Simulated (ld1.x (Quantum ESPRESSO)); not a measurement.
# Pseudopotential generation for Lu: ultrasoft, PBE, part 2 of 2

Aim: build the potential from the settings below, then test how well it stands in for the atom: other configurations, scattering, ghost states and the plane-wave cutoff that it needs.

ld1.x (Quantum ESPRESSO) 7.5; PBE, scalar-relativistic. Step numbers count through all parts.

**3. Testing the new file in other configurations**

Lu.test.in

```
 &input
   title='Lu', zed=71., rel=1, dft='PBE', iswitch=2,
   config='[Xe] 4f14 5d1 6s2 6p0'
 /
 &test
   file_pseudo='Lu.UPF', nconf=8,
   configts(1)='4f14 5s2 5p6 5d1 6s2 6p0',
   configts(2)='4f14 5s2 5p6 5d1 6s1 6p0',
   configts(3)='4f14 5s2 5p6 5d1 6s0 6p0',
   configts(4)='4f14 5s2 5p6 5d0 6s0 6p0',
   configts(5)='4f14 5s2 5p6 5d1 6s1.5 6p0',
   configts(6)='4f14 5s2 5p6 5d1.5 6s1.5 6p0',
   configts(7)='4f14 5s2 5p6 5d1 6s0 6p1',
   configts(8)='4f14 5s2 5p6 5d1 6s1 6p1'
 /
```

The run is started by

```console
$ ld1.x < Lu.test.in > Lu.test.out
```

Lu.test.out, the pseudopotential blocks, each with the warnings that came before it:

```text
     ---------------------- Testing the pseudopotential ----------------------

     Lu
     scalar relativistic calculation

     atomic number is 71.00   valence charge is 25.00
     dft =PBE   lsd =0 sic =0 latt =0  beta=0.20 tr2=1.0E-14
     mesh =1271 r(mesh) = 100.71756 xmin = -7.00 dx = 0.01250

     n l     nl             e AE (Ry)        e PS (Ry)    De AE-PS (Ry)
     4 3     4F   1(14.00)       -0.70733       -0.70732       -0.00002
     1 0     5S   1( 2.00)       -4.48772       -4.48770       -0.00002
     2 1     5P   1( 6.00)       -2.32704       -2.32703       -0.00002
     3 2     5D   1( 1.00)       -0.12857       -0.12856       -0.00001
     2 0     6S   1( 2.00)       -0.34244       -0.34243       -0.00000
     3 1     6P   1( 0.00)       -0.09884       -0.09884       -0.00000

     eps = 2.8E-15  iter =  8

     Etot =  -29126.697660 Ry,  -14563.348830 Ha, -396288.910042 eV
     Etotps =  -549.371523 Ry,    -274.685761 Ha,   -7474.580349 eV

     Ekin =     237.298005 Ry,     118.649003 Ha,    3228.603839 eV
     Encl =   -1456.601330 Ry,    -728.300665 Ha,  -19818.070693 eV
     Ehrt =     530.277707 Ry,     265.138853 Ha,    7214.795750 eV
     Ecxc =     -47.335769 Ry,     -23.667885 Ha,    -644.035950 eV
     Epseu=     186.989864 Ry,      93.494932 Ha,    2544.126706 eV

     ---------------------- End of pseudopotential test ----------------------

     ---------------------- Testing the pseudopotential ----------------------

     Lu
     scalar relativistic calculation

     atomic number is 71.00   valence charge is 25.00
     dft =PBE   lsd =0 sic =0 latt =0  beta=0.20 tr2=1.0E-14
     mesh =1271 r(mesh) = 100.71756 xmin = -7.00 dx = 0.01250

     n l     nl             e AE (Ry)        e PS (Ry)    De AE-PS (Ry)
     4 3     4F   1(14.00)       -1.20018       -1.19416       -0.00602  !
     1 0     5S   1( 2.00)       -4.98116       -4.97768       -0.00348
     2 1     5P   1( 6.00)       -2.82057       -2.81822       -0.00235
     3 2     5D   1( 1.00)       -0.57837       -0.57739       -0.00099
     2 0     6S   1( 1.00)       -0.75043       -0.75055        0.00012
     3 1     6P   1( 0.00)       -0.44222       -0.44376        0.00155

     eps = 1.5E-15  iter = 15

     Etot =  -29126.156336 Ry,  -14563.078168 Ha, -396281.544964 eV
     Etotps =  -548.829911 Ry,    -274.414955 Ha,   -7467.211346 eV
     dEtot_ae =       0.541323 Ry
     dEtot_ps =       0.541612 Ry,   Delta E=      -0.000288 Ry

     Ekin =     236.331673 Ry,     118.165837 Ha,    3215.456222 eV
     Encl =   -1444.454259 Ry,    -722.227130 Ha,  -19652.801378 eV
     Ehrt =     518.386590 Ry,     259.193295 Ha,    7053.008867 eV
     Ecxc =     -47.042365 Ry,     -23.521182 Ha,    -640.043976 eV
     Epseu=     187.948449 Ry,      93.974225 Ha,    2557.168920 eV

     ---------------------- End of pseudopotential test ----------------------

     ---------------------- Testing the pseudopotential ----------------------

     Lu
     scalar relativistic calculation

     atomic number is 71.00   valence charge is 25.00
     dft =PBE   lsd =0 sic =0 latt =0  beta=0.20 tr2=1.0E-14
     mesh =1271 r(mesh) = 100.71756 xmin = -7.00 dx = 0.01250

     n l     nl             e AE (Ry)        e PS (Ry)    De AE-PS (Ry)
     4 3     4F   1(14.00)       -1.78679       -1.78065       -0.00615  !
     1 0     5S   1( 2.00)       -5.56918       -5.56489       -0.00429
     2 1     5P   1( 6.00)       -3.40536       -3.40232       -0.00304
     3 2     5D   1( 1.00)       -1.10711       -1.10545       -0.00166
     2 0     6S   1( 0.00)       -1.21097       -1.21084       -0.00013
     3 1     6P   1( 0.00)       -0.83773       -0.84834        0.01061  !

     eps = 6.7E-15  iter = 20

     Etot =  -29125.180370 Ry,  -14562.590185 Ha, -396268.266270 eV
     Etotps =  -547.853573 Ry,    -273.926786 Ha,   -7453.927586 eV
     dEtot_ae =       1.517289 Ry
     dEtot_ps =       1.517950 Ry,   Delta E=      -0.000661 Ry

     Ekin =     234.653718 Ry,     117.326859 Ha,    3192.626483 eV
     Encl =   -1429.771590 Ry,    -714.885795 Ha,  -19453.033495 eV
     Ehrt =     504.646729 Ry,     252.323364 Ha,    6866.068528 eV
     Ecxc =     -46.712153 Ry,     -23.356077 Ha,    -635.551222 eV
     Epseu=     189.329724 Ry,      94.664862 Ha,    2575.962119 eV

     ---------------------- End of pseudopotential test ----------------------

     Warning: n=3, l=1 expected 1 nodes, found 2
     ---------------------- Testing the pseudopotential ----------------------

     Lu
     scalar relativistic calculation

     atomic number is 71.00   valence charge is 25.00
     dft =PBE   lsd =0 sic =0 latt =0  beta=0.20 tr2=1.0E-14
     mesh =1271 r(mesh) = 100.71756 xmin = -7.00 dx = 0.01250

     n l     nl             e AE (Ry)        e PS (Ry)    De AE-PS (Ry)
     4 3     4F   1(14.00)       -2.66105       -2.77067        0.10962  !
     1 0     5S   1( 2.00)       -6.44622       -6.51420        0.06798  !
     2 1     5P   1( 6.00)       -4.26010       -4.30949        0.04939  !
     3 2     5D   1( 0.00)       -1.84397       -1.88182        0.03785  !
     2 0     6S   1( 0.00)       -1.80314       -1.81069        0.00756  !
     3 1     6P   1( 0.00)       -1.33444       -1.62738        0.29294  !

     eps = 1.5E-15  iter = 22

     Etot =  -29123.713530 Ry,  -14561.856765 Ha, -396248.308892 eV
     Etotps =  -546.374441 Ry,    -273.187220 Ha,   -7433.802973 eV
     dEtot_ae =       2.984130 Ry
     dEtot_ps =       2.997082 Ry,   Delta E=      -0.012952 Ry

     Ekin =     234.322450 Ry,     117.161225 Ha,    3188.119352 eV
     Encl =   -1404.512751 Ry,    -702.256375 Ha,  -19109.369476 eV
     Ehrt =     482.816859 Ry,     241.408429 Ha,    6569.058013 eV
     Ecxc =     -45.882004 Ry,     -22.941002 Ha,    -624.256471 eV
     Epseu=     186.881005 Ry,      93.440503 Ha,    2542.645608 eV

     ---------------------- End of pseudopotential test ----------------------

     ---------------------- Testing the pseudopotential ----------------------

     Lu
     scalar relativistic calculation

     atomic number is 71.00   valence charge is 25.00
     dft =PBE   lsd =0 sic =0 latt =0  beta=0.20 tr2=1.0E-14
     mesh =1271 r(mesh) = 100.71756 xmin = -7.00 dx = 0.01250

     n l     nl             e AE (Ry)        e PS (Ry)    De AE-PS (Ry)
     4 3     4F   1(14.00)       -0.94012       -0.93643       -0.00369
     1 0     5S   1( 2.00)       -4.72067       -4.71859       -0.00208
     2 1     5P   1( 6.00)       -2.56037       -2.55898       -0.00140
     3 2     5D   1( 1.00)       -0.34207       -0.34157       -0.00050
     2 0     6S   1( 1.50)       -0.53911       -0.53921        0.00010
     3 1     6P   1( 0.00)       -0.26269       -0.26306        0.00037

     eps = 5.6E-15  iter = 11

     Etot =  -29126.478068 Ry,  -14563.239034 Ha, -396285.922346 eV
     Etotps =  -549.151821 Ry,    -274.575911 Ha,   -7471.591157 eV
     dEtot_ae =       0.219592 Ry
     dEtot_ps =       0.219702 Ry,   Delta E=      -0.000110 Ry

     Ekin =     236.885225 Ry,     118.442612 Ha,    3222.987673 eV
     Encl =   -1450.889713 Ry,    -725.444857 Ha,  -19740.360194 eV
     Ehrt =     524.616254 Ry,     262.308127 Ha,    7137.767761 eV
     Ecxc =     -47.196288 Ry,     -23.598144 Ha,    -642.138212 eV
     Epseu=     187.432701 Ry,      93.716351 Ha,    2550.151815 eV

     ---------------------- End of pseudopotential test ----------------------

     ---------------------- Testing the pseudopotential ----------------------

     Lu
     scalar relativistic calculation

     atomic number is 71.00   valence charge is 25.00
     dft =PBE   lsd =0 sic =0 latt =0  beta=0.20 tr2=1.0E-14
     mesh =1271 r(mesh) = 100.71756 xmin = -7.00 dx = 0.01250

     n l     nl             e AE (Ry)        e PS (Ry)    De AE-PS (Ry)
     4 3     4F   1(14.00)       -0.66805       -0.65177       -0.01628  !
     1 0     5S   1( 2.00)       -4.44652       -4.43772       -0.00881  !
     2 1     5P   1( 6.00)       -2.28935       -2.28349       -0.00587  !
     3 2     5D   1( 1.50)       -0.11073       -0.10962       -0.00111
     2 0     6S   1( 1.50)       -0.33227       -0.33321        0.00094
     3 1     6P   1( 0.00)       -0.09651       -0.09738        0.00087

     eps = 9.3E-15  iter = 17

     Etot =  -29126.588831 Ry,  -14563.294415 Ha, -396287.429349 eV
     Etotps =  -549.262022 Ry,    -274.631011 Ha,   -7473.090511 eV
     dEtot_ae =       0.108829 Ry
     dEtot_ps =       0.109501 Ry,   Delta E=      -0.000672 Ry

     Ekin =     236.642915 Ry,     118.321457 Ha,    3219.690881 eV
     Encl =   -1458.052750 Ry,    -729.026375 Ha,  -19837.818273 eV
     Ehrt =     531.479484 Ry,     265.739742 Ha,    7231.146765 eV
     Ecxc =     -47.408888 Ry,     -23.704444 Ha,    -645.030777 eV
     Epseu=     188.077217 Ry,      94.038608 Ha,    2558.920893 eV

     ---------------------- End of pseudopotential test ----------------------

     ---------------------- Testing the pseudopotential ----------------------

     Lu
     scalar relativistic calculation

     atomic number is 71.00   valence charge is 25.00
     dft =PBE   lsd =0 sic =0 latt =0  beta=0.20 tr2=1.0E-14
     mesh =1271 r(mesh) = 100.71756 xmin = -7.00 dx = 0.01250

     n l     nl             e AE (Ry)        e PS (Ry)    De AE-PS (Ry)
     4 3     4F   1(14.00)       -1.30701       -1.30957        0.00256
     1 0     5S   1( 2.00)       -5.08955       -5.08075       -0.00880  !
     2 1     5P   1( 6.00)       -2.92704       -2.91611       -0.01093  !
     3 2     5D   1( 1.00)       -0.65993       -0.65213       -0.00781  !
     2 0     6S   1( 0.00)       -0.81108       -0.80691       -0.00417
     3 1     6P   1( 1.00)       -0.49521       -0.49333       -0.00188

     eps = 9.4E-15  iter = 19

     Etot =  -29125.844210 Ry,  -14562.922105 Ha, -396277.298270 eV
     Etotps =  -548.519518 Ry,    -274.259759 Ha,   -7462.988237 eV
     dEtot_ae =       0.853449 Ry
     dEtot_ps =       0.852004 Ry,   Delta E=       0.001445 Ry

     Ekin =     236.959117 Ry,     118.479559 Ha,    3223.993032 eV
     Encl =   -1441.308498 Ry,    -720.654249 Ha,  -19610.001118 eV
     Ehrt =     515.815731 Ry,     257.907865 Ha,    7018.030538 eV
     Ecxc =     -46.932067 Ry,     -23.466034 Ha,    -638.543303 eV
     Epseu=     186.946199 Ry,      93.473099 Ha,    2543.532614 eV

     ---------------------- End of pseudopotential test ----------------------

     ---------------------- Testing the pseudopotential ----------------------

     Lu
     scalar relativistic calculation

     atomic number is 71.00   valence charge is 25.00
     dft =PBE   lsd =0 sic =0 latt =0  beta=0.20 tr2=1.0E-14
     mesh =1271 r(mesh) = 100.71756 xmin = -7.00 dx = 0.01250

     n l     nl             e AE (Ry)        e PS (Ry)    De AE-PS (Ry)
     4 3     4F   1(14.00)       -0.81398       -0.82412        0.01013  !
     1 0     5S   1( 2.00)       -4.59557       -4.59788        0.00231
     2 1     5P   1( 6.00)       -2.43415       -2.43428        0.00013
     3 2     5D   1( 1.00)       -0.20902       -0.20838       -0.00064
     2 0     6S   1( 1.00)       -0.40451       -0.40416       -0.00034
     3 1     6P   1( 1.00)       -0.14565       -0.14516       -0.00049

     eps = 1.7E-16  iter = 22

     Etot =  -29126.446353 Ry,  -14563.223176 Ha, -396285.490839 eV
     Etotps =  -549.120034 Ry,    -274.560017 Ha,   -7471.158667 eV
     dEtot_ae =       0.251307 Ry
     dEtot_ps =       0.251489 Ry,   Delta E=      -0.000182 Ry

     Ekin =     237.608389 Ry,     118.804195 Ha,    3232.826828 eV
     Encl =   -1453.534763 Ry,    -726.767382 Ha,  -19776.347929 eV
     Ehrt =     527.548468 Ry,     263.774234 Ha,    7177.662562 eV
     Ecxc =     -47.229056 Ry,     -23.614528 Ha,    -642.584037 eV
     Epseu=     186.486928 Ry,      93.243464 Ha,    2537.283908 eV

     ---------------------- End of pseudopotential test ----------------------
```

Excitation and ionisation energies from 4f14 5s2 5p6 5d1 6s2 6p0, with the error of the potential. A star marks tests that logged a warning.

```tsv
valence configuration	charge	ΔE all-electron (eV)	error AE − PS (meV)
4f14 5s2 5p6 5d1 6s1 6p0	+1	7.365	-3.9
4f14 5s2 5p6 5d1 6s0 6p0	+2	20.644	-9.0
4f14 5s2 5p6 5d0 6s0 6p0 *	+3	40.601	-176
4f14 5s2 5p6 5d1 6s1.5 6p0	+0.5	2.988	-1.5
4f14 5s2 5p6 5d1.5 6s1.5 6p0	0	1.481	-9.1
4f14 5s2 5p6 5d1 6s0 6p1	+1	11.612	+20
4f14 5s2 5p6 5d1 6s1 6p1	0	3.419	-2.5
```

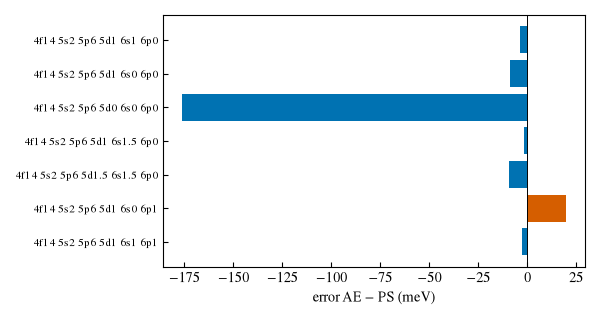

Error of the potential in each test configuration.

**4. Scattering by logarithmic derivatives**

Taken from the files of the generation run. The phase is arctan(r·u′/u) with u = r·R, unwrapped, with energies in Ry. A pole is an energy at which the radial function vanishes at the test radius. The pseudo phase is shifted by a multiple of π to meet the all-electron one at the reference energy. Levels narrower than the energy grid can be missing from the poles. Left out: s, p, where the overlap operator is not positive , so their phases aren't trusted. The last column is the largest difference on the grid between −1 and +1 Ry.

| channel | radius (bohr) | reference (Ry) | poles AE | poles PS | window around the reference with phases within 0.05 rad (Ry) | largest difference near zero (rad) |
| --- | --- | --- | --- | --- | --- | --- |
| d | 3.26 | -0.13 | 0.30, 4.26 | -4.07, 0.30, 4.47 | above -4.1 | 0.000 |
| f | 3.26 | -0.71 | -0.71, 2.79 | -0.71, 2.79 | the whole range | 0.000 |

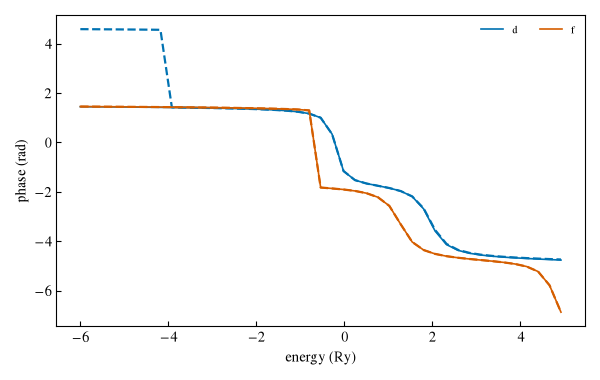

Phases by channel: all-electron solid, pseudo dashed.

**5. Plane-wave convergence, by spherical Bessel functions**

This step uses the generator's waves and projectors in a separate script. Basis: spherical Bessel functions vanishing at 20 bohr, q² up to the cutoff; potential fixed at the reference.

No cutoffs are read. The overlap operator is not positive in s, p (lowest eigenvalue -0.714), so the test is not defined there. Ghost test: ghost state, bound below the all-electron valence or empty levels of the same l: d at -55.4 eV (s, p not tested).

**6. Results**

This closing draws on all 2 parts.

| quantity | value |
| --- | --- |
| cutoffs | not determined |
| bound ghosts | d at -55.40 eV |
| largest test error (AE − PS) | -176 meV, for 4f14 5s2 5p6 5d0 6s0 6p0 (this test logged a warning) |
| largest phase difference near zero energy, channels read | 0.000 rad |
| lowest eigenvalue of the overlap (Bessel basis) | -0.714 (p) |
| density cutoff estimated by the generator | 1250 Ry |

In words: A bound ghost (d) makes it unfit for use: electrons can fall into a state that the atom doesn't have. The overlap operator is not positive definite in s, p, so a plane-wave run would break down once the basis is large enough. The worst unpolarised test, 4f14 5s2 5p6 5d0 6s0 6p0, is off by 176 meV on 40.6 eV; by total energies transferability rates as poor. No cutoffs are read. Near zero energy the phases of the channels with partial waves that could be evaluated agree within 0.001 rad. The pseudo curves have a pole with no partner nearby in the atom's: d at -4.07 Ry.

Run time: the run behind this took 2.6 s of wall time on one thread of Arm Neoverse V2. The machine was shared, so the time is rough.
